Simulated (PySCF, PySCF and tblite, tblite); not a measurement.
# C₅H₈N₂S: a path driven as rotation about a bond, and NMR exchange

How fast is rotation about a bond in C₅H₈N₂S (`CN(C)C(=S)CC#N`), and when do the exchanging lines merge?

Programs: PySCF 2.14.0 with density-fitted response routines of our own, and tblite 0.8.0. All values are computed, except where a source is named. Atoms count from 0 throughout.

## 1. The starting structure

16 atoms, charge 0, multiplicity 1; geometry from: force field or distance geometry start.

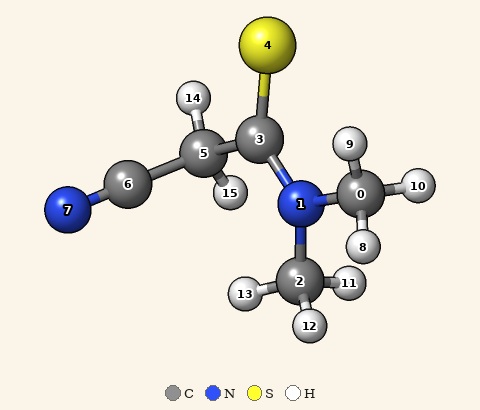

The starting geometry (carbon grey, nitrogen blue, sulfur yellow, hydrogen white), atoms numbered.

## 2. GFN2-xTB relaxation, start minimum

What the job is given:

```
{"job": {"xc": "GFN2-xTB", "basis": "xTB", "kind": "relax"}, "charge": 0, "multiplicity": 1}
C     -1.137000     1.624900    -0.744500
N     -0.390500     0.450000    -0.334300
C     -0.594600    -0.730700    -1.167600
C      0.240800     0.379200     0.921300
S      0.326000     1.647600     2.044500
C      0.886600    -0.949100     1.344100
C      2.218200    -1.089600     0.730300
N      3.263900    -1.237300     0.245000
H     -1.089500     1.724400    -1.831100
H     -0.760100     2.549500    -0.306400
H     -2.190700     1.492900    -0.439500
H     -1.569300    -1.175900    -0.899000
H     -0.626800    -0.423500    -2.212300
H      0.187300    -1.473500    -1.058600
H      0.987200    -0.993300     2.440100
H      0.241100    -1.786600     1.086300
```

Run with:

```sh
$ OMP_NUM_THREADS=1 python ens_run.py task.json out
```

The driver reads the study from task.json and runs its stages one after another.

The program printed:

```text
step      E/eV     max force
  0    -648.28133    2.518
  1    -648.32340    6.419
  2    -648.42631    2.032
  3    -648.48250    1.012
  4    -648.50613    0.351
  5    -648.53277    0.609
  6    -648.54286    0.386
  7    -648.55407    0.194
  8    -648.56009    0.266
  9    -648.56359    0.176
 10    -648.56625    0.186
 11    -648.56961    0.187
 12    -648.57314    0.253
 13    -648.57620    0.188
 14    -648.57862    0.154
 15    -648.58104    0.145
 16    -648.58372    0.174
 17    -648.58591    0.146
 18    -648.58714    0.083
 19    -648.58789    0.071
 20    -648.58867    0.100
 21    -648.58979    0.105
 22    -648.59122    0.101
 23    -648.59289    0.097
 24    -648.59483    0.133
 25    -648.59725    0.144
 26    -648.59996    0.133
 27    -648.60217    0.113
 28    -648.60351    0.103
 29    -648.60439    0.100
 30    -648.60553    0.092
 31    -648.60753    0.150
 32    -648.61022    0.178
 33    -648.61254    0.129
 34    -648.61392    0.071
 35    -648.61484    0.069
 36    -648.61579    0.090
 37    -648.61682    0.099
 38    -648.61761    0.068
 39    -648.61815    0.077
 40    -648.61863    0.060
 41    -648.61915    0.057
 42    -648.61964    0.046
 43    -648.62002    0.044
 44    -648.62053    0.063
 45    -648.62110    0.063
 46    -648.62158    0.048
 47    -648.62186    0.040
 48    -648.62203    0.037
 49    -648.62219    0.031
 50    -648.62238    0.041
 51    -648.62258    0.052
 52    -648.62279    0.050
 53    -648.62301    0.040
 54    -648.62325    0.037
 55    -648.62350    0.035
 56    -648.62373    0.036
 57    -648.62393    0.030
 58    -648.62407    0.027
 59    -648.62418    0.023
 60    -648.62429    0.026
 61    -648.62443    0.026
 62    -648.62457    0.024
 63    -648.62468    0.027
 64    -648.62476    0.029
 65    -648.62484    0.028
 66    -648.62496    0.026
 67    -648.62515    0.030
 68    -648.62540    0.040
 69    -648.62568    0.040
 70    -648.62601    0.043
 71    -648.62639    0.054
 72    -648.62672    0.117
 73    -648.62703    0.068
 74    -648.62726    0.091
 75    -648.62798    0.073
 76    -648.62856    0.069
 77    -648.62918    0.057
 78    -648.62984    0.066
 79    -648.63071    0.070
 80    -648.63142    0.068
 81    -648.63173    0.046
 82    -648.63193    0.060
 83    -648.63219    0.030
 84    -648.63233    0.028
 85    -648.63281    0.034
 86    -648.63292    0.036
 87    -648.63317    0.033
 88    -648.63339    0.031
 89    -648.63360    0.030
 90    -648.63371    0.026
 91    -648.63378    0.020
 92    -648.63383    0.019
 93    -648.63387    0.015
 94    -648.63390    0.010
 95    -648.63392    0.011
 96    -648.63395    0.012
 97    -648.63399    0.015
 98    -648.63405    0.019
 99    -648.63412    0.022
100    -648.63418    0.019
101    -648.63424    0.017
102    -648.63431    0.019
103    -648.63440    0.020
104    -648.63449    0.021
105    -648.63457    0.020
106    -648.63464    0.024
107    -648.63473    0.025
108    -648.63483    0.025
109    -648.63491    0.023
110    -648.63497    0.018
111    -648.63502    0.014
112    -648.63505    0.012
113    -648.63508    0.009
114    -648.63510    0.007
115    -648.63511    0.007
116    -648.63511    0.004
117    -648.63511    0.003
118    -648.63512    0.002
```

The energy fell by 0.354 eV, and the atoms moved 0.33 Å (root mean square).

## 3. Relaxed scan, rotation

What the job is given:

```
{"job": {"xc": "GFN2-xTB", "basis": "xTB", "coordinate": [["t", [4, 3, 1, 0], 0.25], ["t", [4, 3, 1, 2], 0.25], ["t", [5, 3, 1, 0], 0.25], ["t", [5, 3, 1, 2], 0.25]], "kind": "drive"}, "charge": 0, "multiplicity": 1}
C     -1.087635     1.613707    -0.731943
N     -0.428355     0.423866    -0.251200
C     -0.515969    -0.736817    -1.110029
C      0.176553     0.397760     0.941931
S      0.248559     1.683746     1.966961
C      0.827904    -0.900641     1.375193
C      1.988762    -1.192395     0.572074
N      2.906817    -1.405212    -0.075284
H     -0.634441     1.938773    -1.670238
H     -0.981544     2.403912     0.008524
H     -2.148711     1.414798    -0.895248
H     -1.190344    -1.489703    -0.690393
H     -0.909055    -0.426545    -2.075149
H      0.464025    -1.188658    -1.268544
H      1.149844    -0.789889     2.413791
H      0.125991    -1.737758     1.307755
```

The program printed:

```text
point  coordinate     E/eV
  0     15.000     -648.59504
  1     29.200     -648.47898
  2     43.600     -648.27874
  3     58.200     -648.01185
  4     74.400     -647.82634
  5     90.800     -647.77734
  6    107.100     -647.87718
  7    122.700     -648.08794
  8    137.700     -648.32649
  9    151.900     -648.50277
 10    166.200     -648.60164
 11    180.600     -648.62342
```

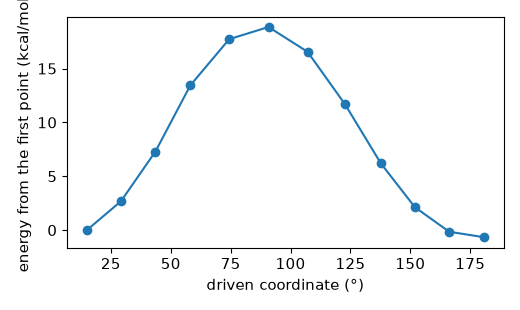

Energy along the scan.

## 4. Nudged elastic band, leg 1

Changed since step 3:

```diff
@@ -1,2 +1,2 @@
-{"job": {"xc": "GFN2-xTB", "basis": "xTB", "coordinate": [["t", [4, 3, 1, 0], 0.25], ["t", [4, 3, 1, 2], 0.25], ["t", [5, 3, 1, 0], 0.25], ["t", [5, 3, 1, 2], 0.25]], "kind": "drive"}, "charge": 0, "multiplicity": 1}
+{"job": {"xc": "GFN2-xTB", "basis": "xTB", "kind": "neb"}, "charge": 0, "multiplicity": 1}
 C     -1.087635     1.613707    -0.731943
```

The program printed:

```text
image   E - E0 / eV
  0       0.0000
  1       0.1456
  2       0.5381
  3       0.8615
  4       0.5441
  5       0.1050
  6       0.0036
```

The run did not converge, so its numbers are no properties of the molecule.

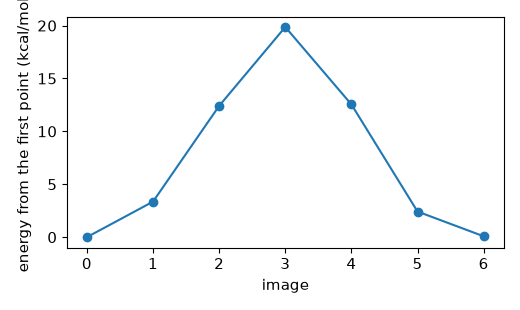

Energy along the band.

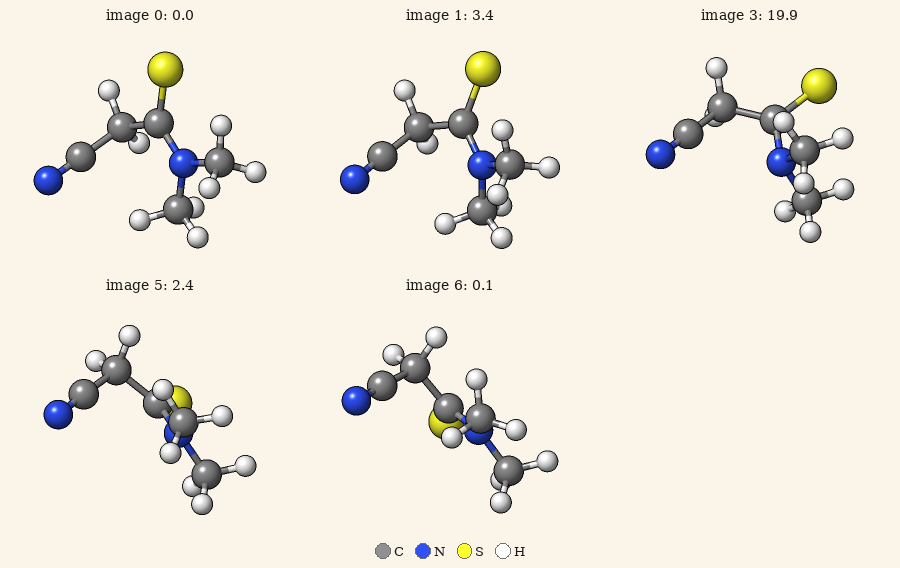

Images along the band, with energies in kcal/mol.

## 5. Saddle search, leg 1

What the job is given:

```
{"job": {"xc": "GFN2-xTB", "basis": "xTB", "kind": "saddle"}, "charge": 0, "multiplicity": 1}
C     -0.430757     1.490349    -0.748796
N     -0.209286     0.087126    -0.436290
C     -1.150970    -0.789479    -1.113165
C     -0.169380    -0.141521     0.954507
S     -1.423821     0.067169     1.965540
C      1.161359    -0.632909     1.462729
C      2.213031    -0.445978     0.492974
N      3.054590    -0.293744    -0.263840
H     -0.338208     1.617477    -1.825522
H      0.340369     2.084598    -0.260355
H     -1.417674     1.844779    -0.422173
H     -2.194228    -0.594978    -0.831570
H     -1.032025    -0.642714    -2.184701
H     -0.905315    -1.822741    -0.871533
H      1.424491    -0.124583     2.394898
H      1.077824    -1.702849     1.687297
```

The program printed:

```text
step      E/eV     max force
  0    -647.77734   0.0286
  1    -647.78209   0.1524
  2    -647.77905   0.0425
  3    -647.78095   0.0343
  4    -647.78372   0.0764
  5    -647.78208   0.0190
  6    -647.78365   0.0221
  7    -647.78529   0.0370
  8    -647.78699   0.0397
  9    -647.78873   0.0411
 10    -647.79051   0.0405
 11    -647.79304   0.0408
 12    -647.79561   0.0686
 13    -647.79826   0.0707
 14    -647.80091   0.0757
 15    -647.80357   0.0700
 16    -647.80722   0.0752
 17    -647.81077   0.1309
 18    -647.81436   0.1298
 19    -647.81889   0.2349
 20    -647.81650   0.0362
 21    -647.81904   0.0425
 22    -647.82157   0.0811
 23    -647.82007   0.0229
 24    -647.82150   0.0283
 25    -647.82290   0.0321
 26    -647.82427   0.0241
 27    -647.82612   0.0444
 28    -647.82791   0.0531
 29    -647.82963   0.0564
 30    -647.83127   0.0561
 31    -647.83282   0.0361
 32    -647.83481   0.0833
 33    -647.83366   0.0191
 34    -647.83477   0.0294
 35    -647.83584   0.0345
 36    -647.83685   0.0221
 37    -647.83814   0.0521
 38    -647.83738   0.0137
 39    -647.83810   0.0192
 40    -647.83878   0.0225
 41    -647.83943   0.0157
 42    -647.84025   0.0329
 43    -647.84100   0.0393
 44    -647.84166   0.0413
 45    -647.84224   0.0414
 46    -647.84273   0.0250
 47    -647.84323   0.0626
 48    -647.84297   0.0108
 49    -647.84324   0.0197
 50    -647.84346   0.0244
 51    -647.84361   0.0145
 52    -647.84372   0.0385
 53    -647.84368   0.0062
 54    -647.84373   0.0118
 55    -647.84374   0.0094
 56    -647.84374   0.0000
lowest wavenumbers (cm-1): -116.8 37.2 104.5 191.0 202.8 220.7
```

Hardware: 1 thread of Arm Neoverse V1, shared host.

Point group C1; 1 imaginary mode, 117i cm⁻¹, carried by C0, C2, S4. It was not shown to link both ends.

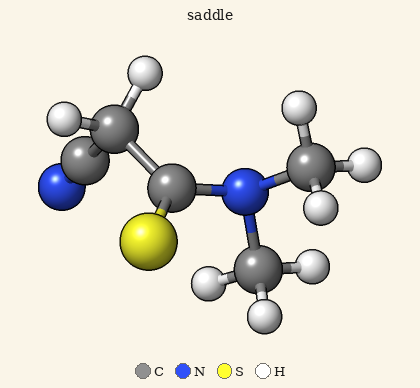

The saddle point.

## 6. Saddle search, leg 1

What the job is given:

```
{"job": {"xc": "GFN2-xTB", "basis": "xTB", "kind": "saddle"}, "charge": 0, "multiplicity": 1}
C     -0.451957     1.504814    -0.748121
N     -0.195955     0.103559    -0.448458
C     -1.120756    -0.783138    -1.137550
C     -0.167920    -0.133672     0.941557
S     -1.426257     0.101086     1.943033
C      1.146637    -0.643100     1.474455
C      2.224503    -0.494124     0.527331
N      3.091376    -0.376454    -0.206508
H     -0.317252     1.650437    -1.817993
H      0.276840     2.117033    -0.218697
H     -1.463214     1.821095    -0.461442
H     -2.152556    -0.677694    -0.776248
H     -1.088496    -0.548796    -2.199229
H     -0.796515    -1.813418    -0.995500
H      1.398696    -0.120933     2.403111
H      1.042826    -1.706698     1.720259
```

The program printed:

```text
step      E/eV     max force
  0    -647.77365   0.0235
  1    -647.77849   0.1276
  2    -647.77576   0.0476
  3    -647.77763   0.0283
  4    -647.78027   0.1012
  5    -647.77878   0.0250
  6    -647.78028   0.0197
  7    -647.78239   0.0589
  8    -647.78112   0.0165
  9    -647.78233   0.0235
 10    -647.78357   0.0267
 11    -647.78485   0.0210
 12    -647.78669   0.0373
 13    -647.78860   0.0447
 14    -647.79056   0.0468
 15    -647.79255   0.0474
 16    -647.79457   0.0322
 17    -647.79741   0.0686
 18    -647.79571   0.0225
 19    -647.79732   0.0291
 20    -647.79894   0.0332
 21    -647.80056   0.0259
 22    -647.80283   0.0455
 23    -647.80511   0.0538
 24    -647.80738   0.0566
 25    -647.80963   0.0573
 26    -647.81184   0.0373
 27    -647.81483   0.0831
 28    -647.81306   0.0234
 29    -647.81475   0.0318
 30    -647.81642   0.0364
 31    -647.81807   0.0270
 32    -647.82029   0.0528
 33    -647.81897   0.0200
 34    -647.82022   0.0244
 35    -647.82145   0.0271
 36    -647.82266   0.0213
 37    -647.82431   0.0354
 38    -647.82591   0.0413
 39    -647.82747   0.0429
 40    -647.82897   0.0430
 41    -647.83041   0.0283
 42    -647.83230   0.0625
 43    -647.83119   0.0173
 44    -647.83224   0.0234
 45    -647.83327   0.0277
 46    -647.83425   0.0194
 47    -647.83555   0.0397
 48    -647.83677   0.0470
 49    -647.83791   0.0493
 50    -647.83896   0.0497
 51    -647.83992   0.0314
 52    -647.84105   0.0753
 53    -647.84041   0.0144
 54    -647.84104   0.0251
 55    -647.84161   0.0299
 56    -647.84212   0.0186
 57    -647.84271   0.0463
 58    -647.84238   0.0093
 59    -647.84270   0.0156
 60    -647.84298   0.0185
 61    -647.84322   0.0119
 62    -647.84348   0.0284
 63    -647.84334   0.0057
 64    -647.84347   0.0090
 65    -647.84358   0.0115
 66    -647.84366   0.0071
 67    -647.84373   0.0175
 68    -647.84374   0.0088
 69    -647.84374   0.0000
lowest wavenumbers (cm-1): -116.8 37.3 104.5 191.0 202.8 220.7
```

Hardware: 1 thread of Arm Neoverse V1, shared host.

Point group C1; 1 imaginary mode, 117i cm⁻¹, carried by C0, C2, S4. It was not shown to link both ends.

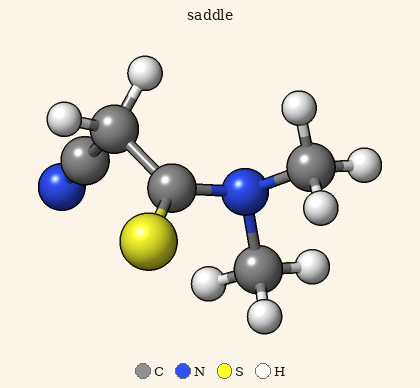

The saddle point.

## 7. Saddle search, other pyramid

What the job is given:

```
{"job": {"xc": "GFN2-xTB", "basis": "xTB", "kind": "saddle"}, "charge": 0, "multiplicity": 1}
C     -0.372336    -1.373259    -1.127734
N     -0.262094    -0.057282    -0.513824
C      0.768751     0.753534    -1.145096
C     -0.078459    -0.142133     0.882540
S     -1.106551     0.443090     1.994403
C      1.203429    -0.825129     1.281775
C      2.305301     0.060769     0.988200
N      3.162375     0.781565     0.764303
H     -0.614400    -1.236489    -2.179871
H     -1.183761    -1.918179    -0.647370
H      0.553579    -1.956292    -1.042244
H      1.766091     0.301840    -1.065673
H      0.511923     0.871800    -2.195992
H      0.788356     1.735602    -0.673955
H      1.206538    -1.054131     2.349877
H      1.335252    -1.737355     0.692453
```

The program printed:

```text
step      E/eV     max force
  0    -647.49721   0.5977
  1    -647.63592   0.2748
  2    -647.69901   0.2478
  3    -647.72155   0.3424
  4    -647.73100   0.2137
  5    -647.73111   0.2831
  6    -647.73426   0.2008
  7    -647.73500   0.1147
  8    -647.73528   0.0489
  9    -647.73535   0.0210
 10    -647.73535   0.0037
lowest wavenumbers (cm-1): -127.9 43.2 123.3 201.3 209.8 225.9
```

Hardware: 1 thread of Arm Neoverse V1, shared host.

Point group C1; 1 imaginary mode, 128i cm⁻¹, carried by C2, C0, S4. It was not shown to link both ends.

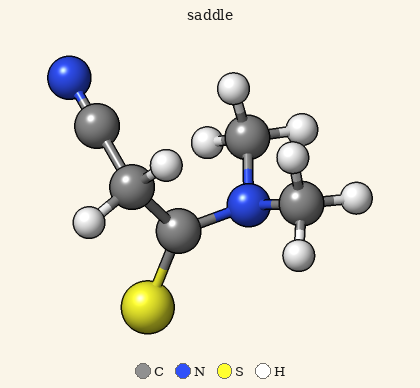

The saddle point.

## 8. Shieldings, start: PBE0/pcSseg-1 in water

What the job is given:

```
{"job": {"kind": "nmr", "xc": "PBE0", "basis": "pcSseg-1", "solvent": "water", "pop": false}, "charge": 0, "multiplicity": 1}
C     -1.087635     1.613707    -0.731943
N     -0.428355     0.423866    -0.251200
C     -0.515969    -0.736817    -1.110029
C      0.176553     0.397760     0.941931
S      0.248559     1.683746     1.966961
C      0.827904    -0.900641     1.375193
C      1.988762    -1.192395     0.572074
N      2.906817    -1.405212    -0.075284
H     -0.634441     1.938773    -1.670238
H     -0.981544     2.403912     0.008524
H     -2.148711     1.414798    -0.895248
H     -1.190344    -1.489703    -0.690393
H     -0.909055    -0.426545    -2.075149
H      0.464025    -1.188658    -1.268544
H      1.149844    -0.789889     2.413791
H      0.125991    -1.737758     1.307755
```

The program printed:

```text
coarse grid: 14144 points
cycle   1  E = -702.3560057648  dE =  1.149e+00  |g| = 5.342e-01  |ddm| = 3.676e+00
cycle   2  E = -702.1693210713  dE =  1.867e-01  |g| = 1.059e+00  |ddm| = 1.477e+00
cycle   3  E = -702.4287239381  dE = -2.594e-01  |g| = 9.483e-02  |ddm| = 9.202e-01
cycle   4  E = -702.4306615586  dE = -1.938e-03  |g| = 4.084e-02  |ddm| = 1.121e-01
cycle   5  E = -702.4309458458  dE = -2.843e-04  |g| = 1.744e-02  |ddm| = 3.642e-02
cycle   6  E = -702.4310135616  dE = -6.772e-05  |g| = 3.752e-03  |ddm| = 1.813e-02
cycle   7  E = -702.4310165109  dE = -2.949e-06  |g| = 1.523e-03  |ddm| = 4.472e-03
final grid: 132752 points
cycle   8  E = -702.4786427214  dE = -3.954e-05  |g| = 1.007e-02  |ddm| = 3.546e-02
cycle   9  E = -702.4786102427  dE =  3.248e-05  |g| = 1.512e-02  |ddm| = 2.472e-02
cycle  10  E = -702.4786678510  dE = -5.761e-05  |g| = 2.461e-03  |ddm| = 1.593e-02
cycle  11  E = -702.4786691131  dE = -1.262e-06  |g| = 2.404e-04  |ddm| = 1.742e-03
cycle  12  E = -702.4786691206  dE = -7.475e-09  |g| = 1.480e-04  |ddm| = 3.042e-04
cycle  13  E = -702.4786691248  dE = -4.161e-09  |g| = 6.311e-05  |ddm| = 1.222e-04
cycle  14  E = -702.4786691256  dE = -7.954e-10  |g| = 1.868e-05  |ddm| = 5.591e-05
converged SCF energy = -702.4786691256

GIAO shielding tensors (ppm)
atom      isotropic    diamagn.    paramagn.     s11        s22        s33       span
  0 C      142.200     245.462    -103.262    121.747    124.500    180.353     58.606
  1 N       84.684     332.933    -248.249    -69.587    140.784    182.855    252.442
  2 C      146.260     250.008    -103.748    126.708    129.000    183.074     56.365
  3 C      -11.338     254.545    -265.884   -139.523     -4.930    110.437    249.960
  4 S      240.296    1058.713    -818.417    -83.989    247.982    556.896    640.885
  5 C      152.637     250.378     -97.741    130.317    151.013    176.580     46.263
  6 C       62.038     261.536    -199.498    -54.364    -49.636    290.116    344.480
  7 N      -19.524     341.446    -360.971   -176.957   -168.082    286.466    463.423
  8 H       28.551      29.433      -0.883     24.176     26.676     34.800     10.624
  9 H       26.207      30.034      -3.827     19.616     28.911     30.092     10.476
 10 H       28.533      28.870      -0.337     24.120     26.520     34.958     10.838
 11 H       28.161      30.746      -2.585     24.537     25.860     34.086      9.549
 12 H       28.210      30.861      -2.651     23.024     27.779     33.828     10.804
 13 H       27.616      33.028      -5.412     22.307     28.500     32.040      9.733
 14 H       27.322      27.284       0.037     22.183     28.328     31.454      9.271
 15 H       27.570      28.601      -1.031     25.003     26.243     31.465      6.463
```

Wall time 25 s (1 thread of Arm Neoverse V1, shared host); peak memory 1 GiB.

This run: HOMO -6.48 eV, LUMO -1.17 eV; dipole 6.99 D.

## 9. Shieldings, saddle of leg 1: PBE0/pcSseg-1 in water

What the job is given:

```
{"job": {"kind": "nmr", "xc": "PBE0", "basis": "pcSseg-1", "solvent": "water", "pop": false}, "charge": 0, "multiplicity": 1}
C     -0.293137     1.323978    -0.974250
N     -0.262094    -0.057282    -0.513824
C     -1.433332    -0.803227    -0.950099
C     -0.078459    -0.142133     0.882540
S     -1.106551     0.443090     1.994403
C      1.203429    -0.825129     1.281775
C      2.305301     0.060769     0.988200
N      3.162375     0.781565     0.764303
H     -0.332458     1.317225    -2.061771
H      0.623075     1.820480    -0.657804
H     -1.156534     1.878123    -0.584348
H     -2.369352    -0.379867    -0.563248
H     -1.457779    -0.791526    -2.038031
H     -1.346274    -1.834580    -0.610175
H      1.206538    -1.054131     2.349877
H      1.335252    -1.737355     0.692453
```

The program printed:

```text
coarse grid: 14144 points
cycle   1  E = -702.3201190936  dE =  1.084e+00  |g| = 5.332e-01  |ddm| = 3.694e+00
cycle   2  E = -702.1233253618  dE =  1.968e-01  |g| = 1.083e+00  |ddm| = 1.280e+00
cycle   3  E = -702.3900385601  dE = -2.667e-01  |g| = 1.041e-01  |ddm| = 8.545e-01
cycle   4  E = -702.3923310774  dE = -2.293e-03  |g| = 4.537e-02  |ddm| = 1.268e-01
cycle   5  E = -702.3927950963  dE = -4.640e-04  |g| = 1.148e-02  |ddm| = 4.483e-02
cycle   6  E = -702.3928223395  dE = -2.724e-05  |g| = 3.058e-03  |ddm| = 1.233e-02
cycle   7  E = -702.3928240408  dE = -1.701e-06  |g| = 8.587e-04  |ddm| = 2.634e-03
final grid: 132752 points
cycle   8  E = -702.4402626877  dE = -3.075e-05  |g| = 1.026e-02  |ddm| = 3.253e-02
cycle   9  E = -702.4402162647  dE =  4.642e-05  |g| = 1.663e-02  |ddm| = 2.566e-02
cycle  10  E = -702.4402885607  dE = -7.230e-05  |g| = 3.031e-03  |ddm| = 1.761e-02
cycle  11  E = -702.4402906956  dE = -2.135e-06  |g| = 4.392e-04  |ddm| = 2.446e-03
cycle  12  E = -702.4402907249  dE = -2.936e-08  |g| = 2.441e-04  |ddm| = 4.130e-04
cycle  13  E = -702.4402907374  dE = -1.245e-08  |g| = 3.859e-05  |ddm| = 1.714e-04
cycle  14  E = -702.4402907377  dE = -3.281e-10  |g| = 1.175e-05  |ddm| = 4.590e-05
converged SCF energy = -702.4402907377

GIAO shielding tensors (ppm)
atom      isotropic    diamagn.    paramagn.     s11        s22        s33       span
  0 C      132.713     248.925    -116.211     96.578    119.006    182.556     85.978
  1 N      168.617     327.679    -159.061     86.895    189.891    229.066    142.170
  2 C      137.046     247.248    -110.203     99.146    128.271    183.720     84.573
  3 C      -94.103     257.984    -352.087   -305.451    -73.271     96.414    401.864
  4 S     -455.330    1058.219   -1513.548  -1459.688   -630.289    723.988   2183.675
  5 C      141.839     246.684    -104.845    119.775    130.534    175.207     55.432
  6 C       61.513     260.835    -199.322    -55.365    -48.111    288.015    343.380
  7 N      -15.824     341.407    -357.232   -179.718   -161.473    293.719    473.437
  8 H       28.611      31.118      -2.507     25.570     26.108     34.156      8.586
  9 H       28.837      32.676      -3.839     23.535     28.414     34.562     11.027
 10 H       28.919      31.269      -2.349     25.566     27.814     33.377      7.811
 11 H       29.123      30.414      -1.291     25.278     28.116     33.975      8.697
 12 H       28.775      30.194      -1.419     25.177     26.538     34.610      9.433
 13 H       29.092      30.264      -1.172     24.304     27.129     35.843     11.538
 14 H       27.004      26.981       0.022     23.848     26.797     30.367      6.519
 15 H       27.346      27.487      -0.141     25.026     26.516     30.495      5.469
```

It took 27 s on 1 thread of Arm Neoverse V1, shared host; peak memory 1 GiB.

In short: HOMO -6.83 eV, LUMO -2.61 eV; dipole 4.67 D.

(Continued in part 2 of 2.)
